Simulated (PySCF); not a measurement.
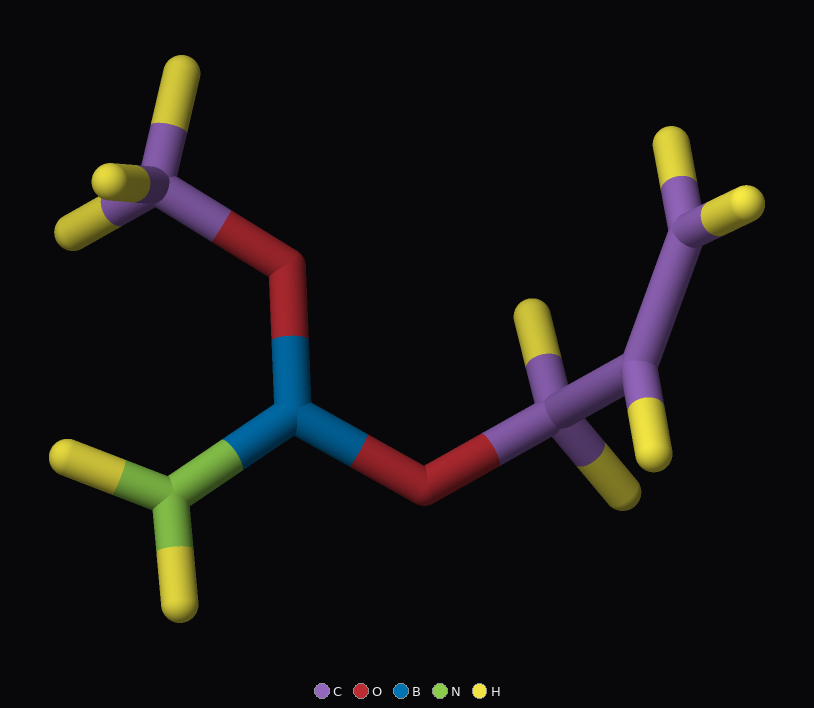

The geometry was computed by an optimisation with GFN2-xTB. No frequency run is at hand to confirm it as a minimum. Properties computed with CAM-B3LYP/def2-SVPD, gas phase (PySCF 2.14.0). Excitations: vertical, linear response.

What does the calculation give?

The species is C4H10BNO2 (`C=CCOB(N)OC`).
- dipole moment: 1.75 D
- HOMO energy (Kohn–Sham orbital): −8.80 eV
- LUMO energy (Kohn–Sham orbital): 0.90 eV
- HOMO–LUMO gap: 9.70 eV
- mean static polarisability: 78.3 bohr³
- lowest vertical singlet excitation: 6.67 eV
- its oscillator strength: 0.030
- brightest of the 8 lowest singlets: 7.56 eV
- its oscillator strength: 0.34

The geometry is semi-empirical. Around B such bond lengths and angles can be off by a tenth of an ångström or more and by several degrees, and values that hang on the shape move with them.

Time and hardware: the TDDFT CAM-B3LYP/def2-SVPD run behind this (18 atoms in its input) took 66 s on one thread of Arm Neoverse V1, with a peak memory of 1.1 GiB. The host was shared with other jobs, which can slow a run.
